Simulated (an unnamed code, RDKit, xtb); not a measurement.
**Isomers of C7H10O, a sample narrowed down**

Which of a sample of isomers of C7H10O is the most stable in the gas at 298.15 K, and what are its properties? The sample is small against all isomers, and the most stable one of this formula need not be in it.

The funnel: GFN2-xTB relaxations, single points with a density functional, relaxations at r2SCAN-D4/def2-SVP, harmonic vibrations (at GFN2-xTB), and a last energy at a higher level. All values are calculated.

**1. Candidates**

Isomers were taken from a list of plausible structures; this is a sample, not all of them. That gives 6 candidates, of which 2 could not be built in three dimensions.

```tsv
label	SMILES	spin
c307	C=C(O)C[C@@H]1[C@H]2C[C@@H]12	singlet
c509	C=C(O)C[C@H]1[C@H]2C[C@@H]12	singlet
c553	CC(=O)C[C@H]1[C@H]2C[C@@H]12	singlet
c884	CC(=O)C[C@@H]1[C@H]2C[C@@H]12	singlet
```

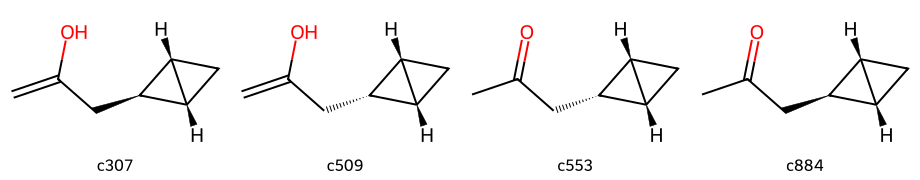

Structural formulas of the candidates.

Candidates are built by distance geometry, with a force field where one applies, in up to four conformers (letters a to d).

**2. Cheap relaxation of all starts**

All 7 starts are relaxed the same way. One of them, c307b (taken from a list of tautomers, embedded by distance geometry and MMFF94), in full:

File start.xyz:

```xyz
18
c307b
C     -2.093240     0.145470    -0.014367
C     -1.189646    -0.372032     0.825468
C      0.294813    -0.041900     0.811743
C      1.243345    -1.046491     0.190156
C      0.861749    -1.897981    -0.948827
C      1.866085    -2.972956    -0.731175
C      1.100999    -2.527923     0.437232
O     -1.557356    -1.216770     1.850193
H     -1.778614     0.802360    -0.788802
H     -3.162160    -0.109535     0.018709
H     -2.508323    -1.384940     1.768512
H      0.436782     0.905472     0.250587
H      0.606223     0.181636     1.825123
H      2.249571    -0.627609     0.164441
H     -0.136778    -2.098844    -1.290566
H      2.920064    -2.665346    -0.875552
H      1.678893    -3.980422    -1.118264
H      0.259372    -3.018972     0.836175
```

Started as:

```sh
$ xtb start.xyz --gfn 2 --opt
```

The log of the run, shortened:

```text
* xtb version 6.7.1
[...]
          :  # basis functions                  42          :
[...]
          :  # electrons                        44          :
[...]
          :  Hamiltonian                  GFN2-xTB          :
[...]
          :  net charge                          0          :
          :  unpaired electrons                  0          :
[...]
   *** convergence criteria satisfied after 11 iterations ***
[...]
   *** GEOMETRY OPTIMIZATION CONVERGED AFTER 14 ITERATIONS ***
[...]
   *** convergence criteria satisfied after 3 iterations ***
[...]
         ::                     SUMMARY                     ::
         :::::::::::::::::::::::::::::::::::::::::::::::::::::
         :: total energy             -24.050544495597 Eh    ::
         :: gradient norm              0.000520976747 Eh/a0 ::
         :: HOMO-LUMO gap              5.073467107761 eV    ::
         ::.................................................::
         :: SCC energy               -24.405746742496 Eh    ::
         :: -> isotropic ES            0.023338505212 Eh    ::
         :: -> anisotropic ES          0.004252511641 Eh    ::
         :: -> anisotropic XC          0.010627149395 Eh    ::
         :: -> dispersion             -0.012058423711 Eh    ::
         :: repulsion energy           0.355202246899 Eh    ::
         :: add. restraining           0.000000000000 Eh    ::
         :: total charge               0.000000000000 e     ::
         :::::::::::::::::::::::::::::::::::::::::::::::::::::
[...]
        22        2.0000           -0.3745260             -10.1914 (HOMO)
        23                         -0.1880795              -5.1179 (LUMO)
[...]
     #   Z          covCN         q      C6AA      α(0)
     1   6 C        2.838    -0.155    32.002     9.271
     2   6 C        2.814     0.146    24.807     8.160
     3   6 C        3.807    -0.071    21.845     6.653
     4   6 C        3.968    -0.011    20.692     6.463
     5   6 C        3.859    -0.041    21.261     6.557
     6   6 C        3.916    -0.056    21.514     6.592
     7   6 C        3.859    -0.037    21.187     6.546
     8   8 O        1.660    -0.394    20.733     6.147
     9   1 H        0.926     0.035     2.510     2.478
    10   1 H        0.926     0.025     2.655     2.548
    11   1 H        0.805     0.294     0.738     1.349
    12   1 H        0.924     0.046     2.365     2.405
    13   1 H        0.924     0.060     2.202     2.321
    14   1 H        0.925     0.028     2.609     2.526
[...]
molecular dipole:
                 x           y           z       tot (Debye)
 q only:       -0.125       0.043      -0.043
   full:       -0.506      -0.011      -0.108       1.315
molecular quadrupole (traceless):
[...]
          | TOTAL ENERGY              -24.050544495597 Eh   |
          | GRADIENT NORM               0.000520976747 Eh/α |
          | HOMO-LUMO GAP               5.073467107761 eV   |
           -------------------------------------------------
[...]
```

**3. Distinct minima at GFN2-xTB**

7 of the 7 relaxations converged. 7 distinct structures remain:

```tsv
label	start	SMILES after	spin	energy (kcal/mol)
c553a	drawn	CC(=O)C[C@H]1[C@H]2C[C@@H]12	singlet	0.0
c884a	drawn	CC(=O)C[C@@H]1[C@H]2C[C@@H]12	singlet	0.0
c553b	drawn	CC(=O)C[C@H]1[C@H]2C[C@@H]12	singlet	0.9
c307b	drawn	C=C(O)C[C@@H]1[C@H]2C[C@@H]12	singlet	9.3
c307a	drawn	C=C(O)C[C@@H]1[C@H]2C[C@@H]12	singlet	10.5
c509a	drawn	C=C(O)C[C@H]1[C@H]2C[C@@H]12	singlet	10.8
c307c	drawn	C=C(O)C[C@@H]1[C@H]2C[C@@H]12	singlet	15.1
```

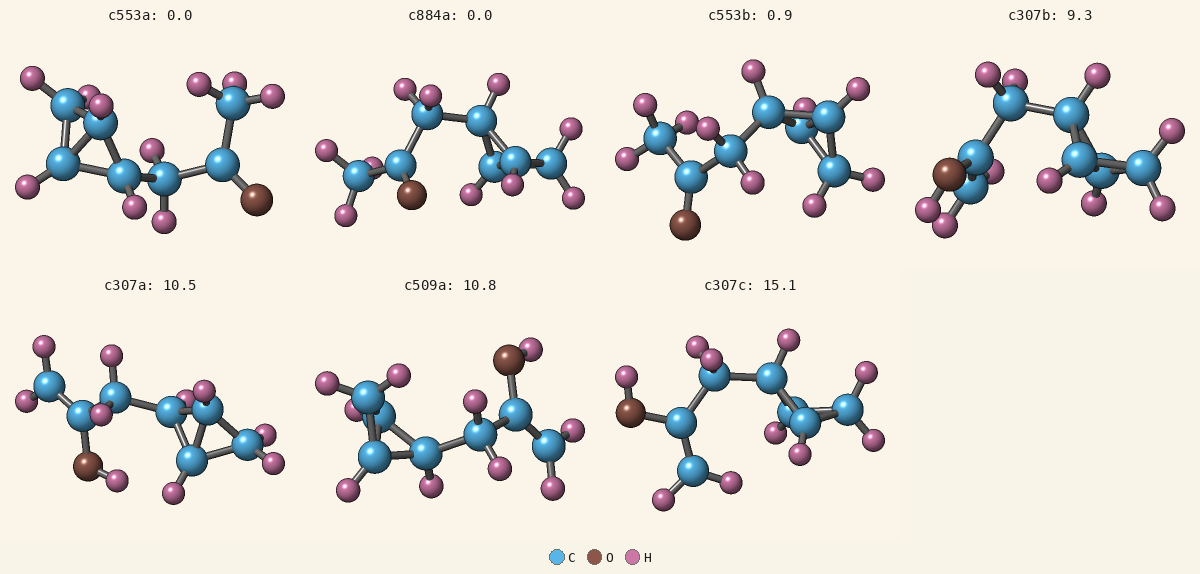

The 7 lowest minima that did not fall apart, with their GFN2-xTB energies in kcal/mol.

**4. Screening with a density functional**

A choice of the minima (the low ones first, few conformers of a pattern, up to a cap) and the lowest that fell apart get a single point at r2SCAN-D4/def2-SVP on the tight-binding geometry, and one at HF/STO-3G for comparison. Some singlets are also tried as triplets at the same geometry (label ending in t). Within 40 kcal/mol but not screened, among others: c307c. The first, c553a:

File input.yaml:

```yaml
crystal:
  periodic: [false, false, false]
  atoms:
    - {symbol: C, position_ang: [-1.309870, -1.303583, 2.264439]}
    - {symbol: C, position_ang: [-0.418527, -1.352685, 1.052403]}
    - {symbol: C, position_ang: [-0.416025, -0.079972, 0.230639]}
    - {symbol: C, position_ang: [-1.663991, -0.052724, -0.643396]}
    - {symbol: C, position_ang: [-3.023223, 0.339347, -0.153268]}
    - {symbol: C, position_ang: [-2.726025, 1.765157, 0.187809]}
    - {symbol: C, position_ang: [-2.304947, 1.208182, -1.133276]}
    - {symbol: O, position_ang: [0.222962, -2.324428, 0.743043]}
    - {symbol: H, position_ang: [-1.403409, -2.291020, 2.707525]}
    - {symbol: H, position_ang: [-2.288895, -0.920858, 1.985906]}
    - {symbol: H, position_ang: [-0.877663, -0.624614, 2.997352]}
    - {symbol: H, position_ang: [0.459578, -0.076767, -0.421289]}
    - {symbol: H, position_ang: [-0.376129, 0.784996, 0.889059]}
    - {symbol: H, position_ang: [-1.651436, -0.873569, -1.358205]}
    - {symbol: H, position_ang: [-3.956443, -0.183392, -0.188893]}
    - {symbol: H, position_ang: [-3.560734, 2.456188, 0.184159]}
    - {symbol: H, position_ang: [-1.989543, 2.005016, 0.943479]}
    - {symbol: H, position_ang: [-2.524146, 1.539464, -2.126377]}
basis:
  gaussian:
    orbitals: def2-SVP
magnetization:
  spin_polarized: false
  initial_magnetization: 0
hamiltonian:
  xc: {name: r2SCAN}
  dispersion: d4
scf:
  lower_state_search: off
output:
  orbitals: {seedname: orbitals}
```

Started as:

```sh
$ dft run input.yaml --threads 2 --pin off --max-ram 5220MiB --events-out events.jsonl --progress --plain --runs-dir runs
```

The log of the run, shortened:

```text
Warning: RAYON_NUM_THREADS=2 ignored (pool sized by the plan → 2); use --threads N
Functional definition: r2SCAN
  name "r2SCAN"
[...]
1829 factors; their error is unknown
[...]
mean field -9454.44523331 eV, -347.4444538709 hartree, gradient 6.3e-6 eV, S^2 0.000000; 0 other end points of the search recorded, 0 dependent functions left out
reference -9454.44524458 eV, -347.4444542851 hartree; 30, 30 occupied and 132, 132 virtual orbitals, 1829 factors
Total energy: -9454.55951768 eV, -347.4486537443 hartree
Checks for a lower state left out: stability, starts, cluster_reference, orbital_swaps, neighbouring_geometries, increment
```

Run time: 5.4 s. Hardware: 2 threads of Intel Xeon Platinum 8259CL at 2.50GHz (Skylake/Cascade Lake), shared host; peak memory 0.23 GiB.

Relative energies in kcal/mol, each column from its lowest structure that stays in one piece:

```tsv
label	SMILES	spin	GFN2-xTB	HF/STO-3G	r2SCAN-D4/def2-SVP
c553a	CC(=O)C[C@H]1[C@H]2C[C@@H]12	singlet	0.0	0.2	0.0
c884a	CC(=O)C[C@@H]1[C@H]2C[C@@H]12	singlet	0.0	0.0	0.4
c553b	CC(=O)C[C@H]1[C@H]2C[C@@H]12	singlet	0.9	0.5	1.0
c307b	C=C(O)C[C@@H]1[C@H]2C[C@@H]12	singlet	9.3	18.8	12.6
c307a	C=C(O)C[C@@H]1[C@H]2C[C@@H]12	singlet	10.5	20.4	13.1
c509a	C=C(O)C[C@H]1[C@H]2C[C@@H]12	singlet	10.8	20.1	13.8
c553at	CC(=O)C[C@H]1[C@H]2C[C@@H]12	triplet	–	–	85.1
```

**5. Third filter: density-functional geometries**

4 candidates are relaxed at r2SCAN-D4/def2-SVP (chosen among the lowest in one piece, one conformer a pattern). The first, c553a:

input.yaml, as its differences from that of step 4:

```diff
@@ -26,3 +26,2 @@
   spin_polarized: false
-  initial_magnetization: 0
 hamiltonian:
@@ -31,4 +30,4 @@
 scf:
-  lower_state_search: off
-output:
-  orbitals: {seedname: orbitals}
+  lower_state_search: "off"
+relax:
+  f_tol: 0.006
```

Started as:

```sh
$ dft run input.yaml --threads 2 --pin off --max-ram 5220MiB --events-out events.jsonl --progress --plain --runs-dir runs
```

The log of the run, shortened:

```text
Warning: RAYON_NUM_THREADS=2 ignored (pool sized by the plan → 2); use --threads N
[...]
[... 2 set-up lines as earlier in the session ...]
[...]
1829 factors; their error is unknown
[...]
mean field -9454.44522866 eV, -347.4444537000 hartree, gradient 8.0e-6 eV, S^2 0.000000; 0 other end points of the search recorded, 0 dependent functions left out
[...]
reference -9454.44523993 eV, -347.4444541142 hartree; 30, 30 occupied and 132, 132 virtual orbitals, 1829 factors
relax step   1: F+E_penalty+E_count = -9454.55950176 eV  Δ(F+E_penalty+E_count) = +0.000e0 eV  max|allowed force component| = 9.575e-1 eV/Å  Δτ_max = 0.0000 Å  (20 SCF iters, accepted)
[...]
relax step   4: F+E_penalty+E_count = -9454.63902319 eV  Δ(F+E_penalty+E_count) = -4.719e-3 eV  max|allowed force component| = 1.221e-1 eV/Å  Δτ_max = 0.0295 Å  (20 SCF iters, accepted)
[...]
Atom 9 at    -2.209309    -0.860191     2.210727 Å, force    -0.000497     0.000213    -0.000294 eV/Å
Atom 10 at    -0.675719    -0.702314     3.078580 Å, force    -0.000101     0.000099    -0.000167 eV/Å
Atom 11 at     0.486880    -0.083984    -0.355748 Å, force     0.000222     0.000086    -0.000230 eV/Å
Atom 12 at    -0.410654     0.788194     0.928452 Å, force     0.000258     0.000184     0.000269 eV/Å
Atom 13 at    -1.628346    -0.835489    -1.411921 Å, force     0.000020    -0.000256    -0.000420 eV/Å
Atom 14 at    -3.967351    -0.156543    -0.383929 Å, force    -0.000606    -0.000048    -0.000869 eV/Å
Atom 15 at    -3.646336     2.457604     0.092009 Å, force    -0.000066     0.000306     0.000335 eV/Å
Atom 16 at    -2.082789     2.047900     0.964689 Å, force     0.000593     0.000017     0.000464 eV/Å
Atom 17 at    -2.534239     1.539908    -2.158624 Å, force    -0.000749    -0.000218    -0.000187 eV/Å
Dipole moment:    -0.405412     0.509770     0.046588 e Å
Checks for a lower state left out: stability, starts, cluster_reference, orbital_swaps, neighbouring_geometries, increment
```

It took 76 s on 2 threads of Intel Xeon Platinum 8259CL at 2.50GHz (Skylake/Cascade Lake), shared host; peak memory 0.24 GiB.

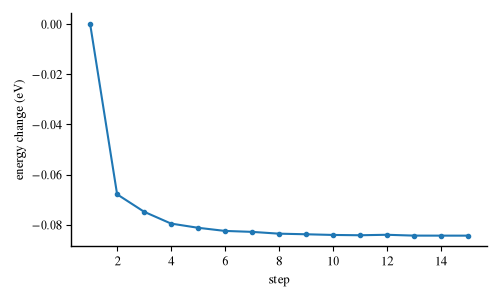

Energy along the run, all evaluated steps.

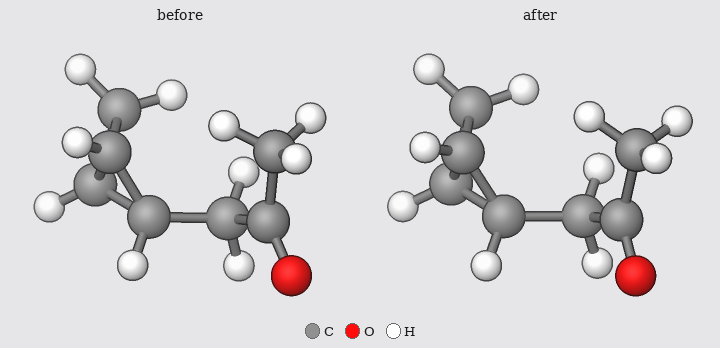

Before and after, at one scale.

After the run. Some bond lengths: C1–C2 1.511 Å, C2–C3 1.520 Å, C3–C4 1.528 Å, C4–C5 1.500 Å, C5–C6 1.498 Å, C4–C7 1.497 Å, C5–C7 1.493 Å, C6–C7 1.495 Å, C2–O8 1.214 Å, C1–H9 1.098 Å, C1–H10 1.103 Å, C1–H11 1.103 Å, C3–H12 1.101 Å, C3–H13 1.101 Å, C4–H14 1.100 Å, C5–H15 1.091 Å. Some angles: C1–C2–C3 116.0°, C1–C2–O8 122.6°, C3–C2–O8 121.3°, C2–C3–C4 109.0°, C3–C4–C5 123.8°, C3–C4–C7 123.8°, C5–C4–C7 59.7°, C4–C5–C6 99.8°, C4–C5–C7 60.0°, C6–C5–C7 60.0°.

**6. The relaxed candidates**

```tsv
label	spin	r2SCAN-D4/def2-SVP (kcal/mol)	r2SCAN-D4/def2-SVP, relaxed (kcal/mol)	time
c553a	singlet	0.0	0.0	76 s
c884a	singlet	0.4	0.2	64 s
c307b	singlet	12.6	12.1	40 s
c509a	singlet	13.8	13.2	71 s
```

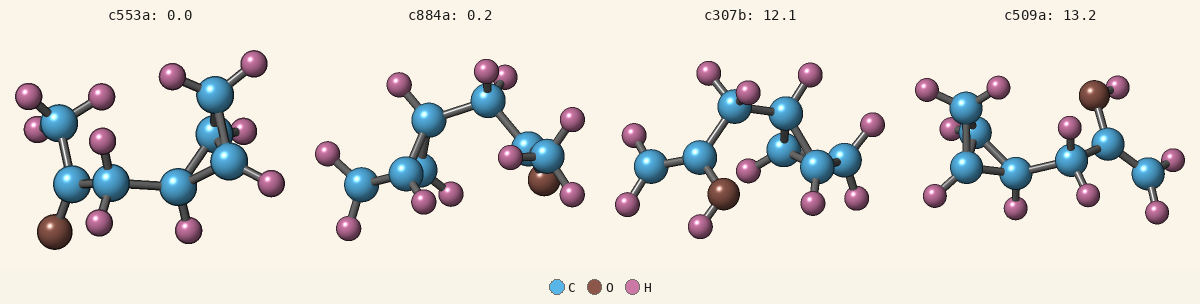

The relaxed structures, with energies at r2SCAN-D4/def2-SVP in kcal/mol.

**7. Harmonic analysis of the finalists**

The lowest few go on as finalists. In this search the thermal terms come from GFN2-xTB at its own nearest minimum. The first, c553a:

File start.xyz:

```xyz
18
c553a
C     -1.224091    -1.333481     2.358531
C     -0.469274    -1.380891     1.050893
C     -0.427445    -0.085026     0.257837
C     -1.643465    -0.027461    -0.665658
C     -3.020339     0.355540    -0.209198
C     -2.779742     1.788303     0.154306
C     -2.268933     1.246681    -1.142249
O      0.031827    -2.399494     0.621819
H     -1.339141    -2.344518     2.770593
H     -2.209309    -0.860191     2.210727
H     -0.675719    -0.702314     3.078580
H      0.486880    -0.083984    -0.355748
H     -0.410654     0.788194     0.928452
H     -1.628346    -0.835489    -1.411921
H     -3.967351    -0.156543    -0.383929
H     -3.646336     2.457604     0.092009
H     -2.082789     2.047900     0.964689
H     -2.534239     1.539908    -2.158624
```

Started as:

```sh
$ xtb start.xyz --gfn 2 --ohess tight
```

The log of the run, shortened:

```text
* xtb version 6.7.1
[...]
          :  # basis functions                  42          :
[...]
          :  # electrons                        44          :
[...]
          :  Hamiltonian                  GFN2-xTB          :
[...]
          :  net charge                          0          :
          :  unpaired electrons                  0          :
[...]
   *** convergence criteria satisfied after 11 iterations ***
[...]
   *** GEOMETRY OPTIMIZATION CONVERGED AFTER 13 ITERATIONS ***
[...]
   *** convergence criteria satisfied after 3 iterations ***
[...]
         ::                     SUMMARY                     ::
         :::::::::::::::::::::::::::::::::::::::::::::::::::::
         :: total energy             -24.065320584143 Eh    ::
         :: gradient norm              0.000345498286 Eh/a0 ::
         :: HOMO-LUMO gap              3.857699101685 eV    ::
         ::.................................................::
         :: SCC energy               -24.409038461871 Eh    ::
         :: -> isotropic ES            0.027859835077 Eh    ::
         :: -> anisotropic ES          0.002288433719 Eh    ::
         :: -> anisotropic XC          0.011187631339 Eh    ::
         :: -> dispersion             -0.011751917452 Eh    ::
         :: repulsion energy           0.343717877728 Eh    ::
         :: add. restraining           0.000000000000 Eh    ::
         :: total charge              -0.000000000000 e     ::
         :::::::::::::::::::::::::::::::::::::::::::::::::::::
[...]
        22        2.0000           -0.3878555             -10.5541 (HOMO)
        23                         -0.2460875              -6.6964 (LUMO)
[...]
molecular dipole:
                 x           y           z       tot (Debye)
 q only:       -0.641       0.960       0.285
   full:       -0.897       1.096       0.190       3.632
molecular quadrupole (traceless):
[...]
          | TOTAL ENERGY              -24.065320584164 Eh   |
          | TOTAL ENTHALPY            -23.906227378611 Eh   |
          | TOTAL FREE ENERGY         -23.948786289786 Eh   |
          | GRADIENT NORM               0.000345598239 Eh/α |
[...]
```

**8. Zero-point energy and free-energy terms**

As xtb prints them, at 298.15 K, with its own treatment of low modes:

```tsv
label	SMILES	spin	lowest mode (cm⁻¹)	zero-point (kcal/mol)	G − E (kcal/mol)
c553a	CC(=O)C[C@H]1[C@H]2C[C@@H]12	singlet	45	94.0	73.1
c884a	CC(=O)C[C@@H]1[C@H]2C[C@@H]12	singlet	49	93.8	72.9
c307b	C=C(O)C[C@@H]1[C@H]2C[C@@H]12	singlet	44	93.9	73.3
c509a	C=C(O)C[C@H]1[C@H]2C[C@@H]12	singlet	24	93.9	73.3
```

**9. The final energy**

Each finalist gets a single point at CCSD(T)/def2-SVP + MP2/def2-TZVPP - MP2/def2-SVP.

c553a, CCSD(T)/def2-SVP:

File input.yaml:

```yaml
crystal:
  periodic: [false, false, false]
  atoms:
    - {symbol: C, position_ang: [-1.224091, -1.333481, 2.358531]}
    - {symbol: C, position_ang: [-0.469274, -1.380891, 1.050893]}
    - {symbol: C, position_ang: [-0.427445, -0.085026, 0.257837]}
    - {symbol: C, position_ang: [-1.643465, -0.027461, -0.665658]}
    - {symbol: C, position_ang: [-3.020339, 0.355540, -0.209198]}
    - {symbol: C, position_ang: [-2.779742, 1.788303, 0.154306]}
    - {symbol: C, position_ang: [-2.268933, 1.246681, -1.142249]}
    - {symbol: O, position_ang: [0.031827, -2.399494, 0.621819]}
    - {symbol: H, position_ang: [-1.339141, -2.344518, 2.770593]}
    - {symbol: H, position_ang: [-2.209309, -0.860191, 2.210727]}
    - {symbol: H, position_ang: [-0.675719, -0.702314, 3.078580]}
    - {symbol: H, position_ang: [0.486880, -0.083984, -0.355748]}
    - {symbol: H, position_ang: [-0.410654, 0.788194, 0.928452]}
    - {symbol: H, position_ang: [-1.628346, -0.835489, -1.411921]}
    - {symbol: H, position_ang: [-3.967351, -0.156543, -0.383929]}
    - {symbol: H, position_ang: [-3.646336, 2.457604, 0.092009]}
    - {symbol: H, position_ang: [-2.082789, 2.047900, 0.964689]}
    - {symbol: H, position_ang: [-2.534239, 1.539908, -2.158624]}
basis:
  gaussian: {orbitals: def2-SVP}
magnetization: {spin_polarized: false}
correlation: {method: ccsd_t, frozen_orbitals: {H: 0, C: 1, O: 1}}
```

Started as:

```sh
$ dft run input.yaml --threads 2 --pin off --max-ram 5220MiB --events-out events.jsonl --progress --plain --runs-dir runs
```

The log of the run, shortened:

```text
Warning: RAYON_NUM_THREADS=2 ignored (pool sized by the plan → 2); use --threads N
Functional definition: HF
  name "HF"
[...]
1670 factors; integrals over basis functions are off by at most 1.4e-3 eV
[...]
mean field -9399.30443960 eV, -345.4180670778 hartree, gradient 1.5e-6 eV, S^2 0.000000; 0 other end points of the search recorded, 0 dependent functions left out
8 core orbitals not correlated: weight in the atoms' cores, before any rotation towards them, 1.000 or more for the frozen orbitals, at most 0.000 for the correlated occupied ones
reference -9399.30443960 eV, -345.4180670778 hartree; 22, 22 occupied and 132, 132 virtual orbitals, 1670 factors
second order -30.99640462 eV of doubles, -0.00000000 eV of singles
cycle   1  -31.73320834 eV  change   -7.4e-1 eV  update   1.3e-1
[...]
cycle   9  -32.75904739 eV  change   -2.9e-5 eV  update   3.3e-5
perturbative correction -1.17654840 eV, -0.0432373563 hartree
Total energy: -9433.24003539 eV, -346.6651772209 hartree
```

Run time: 90 s. Hardware: 2 threads of Intel Xeon Platinum 8259CL at 2.50GHz (Skylake/Cascade Lake), shared host; peak memory 1.9 GiB.

[end of part 1 of 2]
